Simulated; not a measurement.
# Calculations on SiH4OBrCl

**1. Relaxation**

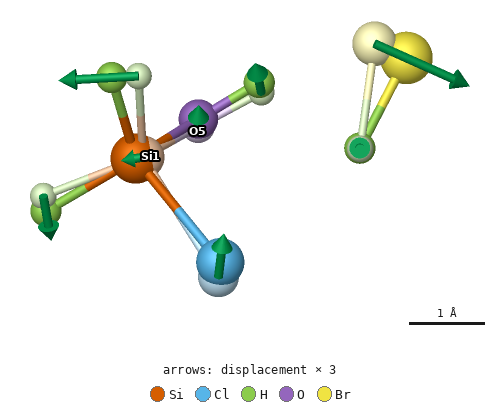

This is a relaxation of SiH4OBrCl. The starting structure is drawn faded, the final one solid; green arrows show the displacements, 3 times their true length. The two geometries are superimposed by the best rigid fit.

A ball-and-stick model, seen from a free direction.

The run was meant to prepare an end point of a later path (reaction) calculation, from a guessed geometry; whether the relaxed structure still is that end point isn't judged here.

Method: RKS PBE0-D4/def2-SVP.

Input
```yaml
crystal:
  periodic: [false, false, false]
  atoms:
    - { symbol: Si, position_ang: [-0.194403, 0.204407, 0.038615] }
    - { symbol: Cl, position_ang: [-0.118468, 0.547412, 2.127127] }
    - { symbol: H, position_ang: [1.21946, 0.120176, -0.406647] }
    - { symbol: H, position_ang: [-0.90542, 1.367653, -0.538014] }
    - { symbol: O, position_ang: [-1.099518, -1.122277, -0.310713] }
    - { symbol: H, position_ang: [-0.696105, -1.970435, -0.081886] }
    - { symbol: Br, position_ang: [1.465794, -2.715352, 1.09097] }
    - { symbol: H, position_ang: [1.121461, -1.698584, 2.138848] }
basis:
  gaussian: { orbitals: def2-SVP }
hamiltonian:
  xc: pbe0
  dispersion: d4
relax:
  f_tol: 0.03
  max_steps: 50
```

Run as
```bash
dft run input.yaml --threads 2 --pin off --max-ram 3072MiB --backend cpu --events-out ev --progress --plain --runs-dir out
```

> What did the optimiser do to the structure, and how much energy did it gain?

After 9 geometry steps the energy has fallen by 11.0 kJ/mol. Largest force component: 1.1 eV/Å at the start, 0.024 eV/Å at the end. The largest move after the best rigid fit is that of Br7, 0.48 Å. Largest moves by element: Br 0.48 Å, H 0.36 Å, Cl 0.24 Å, O 0.14 Å, Si 0.10 Å. Among the contacts that change: Si1–Br7 3.520 → 3.911 Å, Br7–H8 1.500 → 1.436 Å, Si1–Cl2 2.118 → 2.097 Å.

Limits of the set-up: the start holds two separate molecules, 2.6 Å apart at their closest, whose relative position is a soft coordinate.

**2. Relaxation**

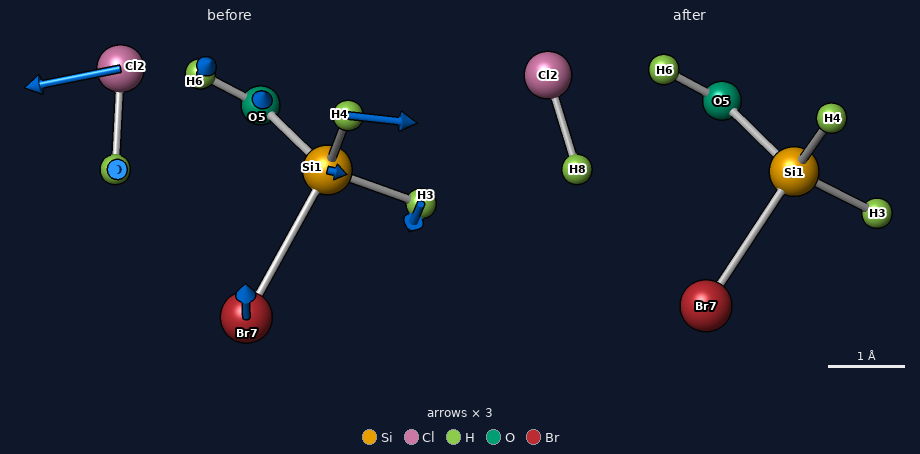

The structure of SiH$_{4}$OBrCl before (left) and after (right) a relaxation, at one scale. The blue arrows give the displacements, magnified 3 times.

The picture is a ball-and-stick view, seen at a tilt.

The run was meant to prepare an end point of a later path (reaction) calculation, from a guessed geometry; whether the relaxed structure still is that end point isn't judged here.

Computed with an electronic-structure code, RKS PBE0-D4/def2-SVP.

Input file:
```yaml
crystal:
  periodic: [false, false, false]
  atoms:
    - { symbol: Si, position_ang: [0.433886, -0.374116, -0.412024] }
    - { symbol: Cl, position_ang: [-0.922211, -0.481819, 2.63944] }
    - { symbol: H, position_ang: [0.884608, -0.286635, -1.819787] }
    - { symbol: H, position_ang: [0.331217, 0.954258, 0.242214] }
    - { symbol: O, position_ang: [-0.954735, -1.254445, -0.408548] }
    - { symbol: H, position_ang: [-1.388848, -1.304168, 0.454006] }
    - { symbol: Br, position_ang: [2.127642, -1.465691, 0.687034] }
    - { symbol: H, position_ang: [0.281241, -1.054384, 2.675965] }
basis:
  gaussian: { orbitals: def2-SVP }
hamiltonian:
  xc: pbe0
  dispersion: d4
relax:
  f_tol: 0.03
  max_steps: 50
output:
  orbitals: {}
```

Launched with:
```bash
dft run input.yaml --threads 2 --pin off --max-ram 3072MiB --backend cpu --events-out ev --progress --plain --runs-dir out
```

Question: Describe what moved and what it gained.

Answer: The largest move after the best rigid fit is that of Cl2, 0.45 Å. Largest moves by element: Cl 0.45 Å, H 0.32 Å, Br 0.23 Å, O 0.14 Å, Si 0.09 Å. Some distances before and after: Si1–Br7 2.295 → 2.259 Å, Cl2–H8 1.333 → 1.300 Å. After 9 accepted moves (10 points after the start) the energy has fallen by 2.31 kcal/mol. The largest force component goes from 0.9 to 0.017 eV/Å. The line search rejected the trial step at point 4 of the run, counted from 0.

Limits of the set-up: the start holds two separate molecules, 2.4 Å apart at their closest, whose relative position is a soft coordinate.

**3. Path**

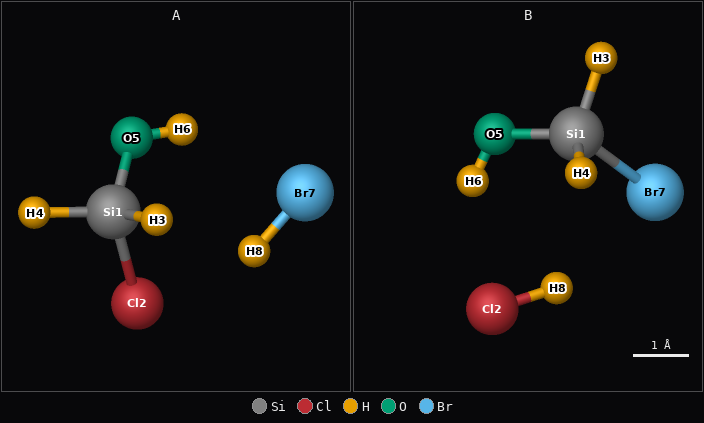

The two relaxed end points of a path for SiH4OBrCl, made up at the start of SiH3OCl and HBr. The picture is a ball-and-stick view, seen at a tilt.

These are results of an electronic-structure code, RKS PBE0-D4/def2-SVP, not measurements.

Settings: 7 movable images; climbing image; force threshold 0.05 eV/Å; iteration limit 60.

Start:
```xyz
8

Si   -0.2126    0.2903   -0.0099
Cl    0.1047    0.4906    2.0535
H     1.1366    0.3965   -0.6283
H    -1.1225    1.3824   -0.4230
O    -0.9663   -1.1331   -0.3375
H    -0.4836   -1.9448   -0.1263
Br    1.3192   -2.9999    1.4465
H     1.0173   -1.7489    2.0834
```

End:
```xyz
8

Si    0.4185   -0.2328   -0.4687
Cl   -0.8996   -1.1086    2.9026
H     0.8373   -0.2303   -1.8890
H     0.2887    1.1334    0.1032
O    -0.9533   -1.1293   -0.3507
H    -1.3257   -1.2199    0.5390
Br    2.0984   -1.1858    0.7035
H     0.3285   -1.2937    2.5185
```

Q: Predict the minimum-energy path and its barrier.

A: Forward barrier 139.9 kJ/mol, backward barrier 137.7 kJ/mol, with image 4 at the top; the reaction energy is +2.2 kJ/mol. Breaking: Br7–H8 (1.44 → 1.64 at the top → 2.54 Å), Si1–Cl2 (2.10 → 2.47 at the top → 3.72 Å). Forming: Cl2–H8 (2.42 → 1.60 at the top → 1.30 Å), Si1–Br7 (3.91 → 2.67 at the top → 2.26 Å). The band converged in 44 iterations. The largest component of the band force went from 11 to 0.043 eV/Å. The climbing image converged on the top of the path. Its vibrational analysis gives one imaginary mode (431i cm⁻¹), as a transition state must have.

Energies of the converged images:

```tsv
image	path (Å)	E (kJ/mol)
0	0.00	0.0
1	1.58	8.6
2	3.17	11.9
3	4.75	19.8
4	6.33	139.9
5	6.83	94.0
6	7.34	38.0
7	7.85	8.9
8	8.35	2.2
```

The geometry at the top of the path:

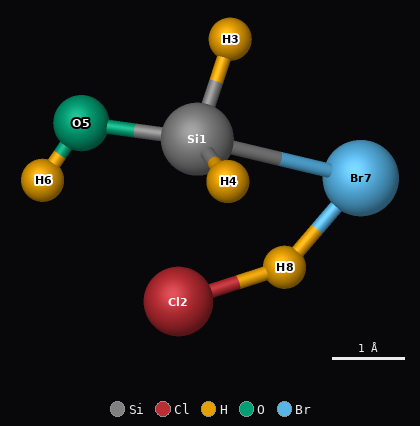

Limits of the set-up: the start holds two separate molecules, 2.4 Å apart at their closest, whose relative position is a soft coordinate.

Wall times: PBE0-D4/def2-SVP relaxation (2 runs, 8 atoms), 25 to 30 s each; PBE0-D4/def2-SVP vibrational analysis, 68 s; PBE0-D4/def2-SVP path search (8 atoms), 10 min. They ran on 2 threads of AMD EPYC 7B13 (Zen 3). Each time covers all that its run computed. The hosts were shared, and the program was a development build.
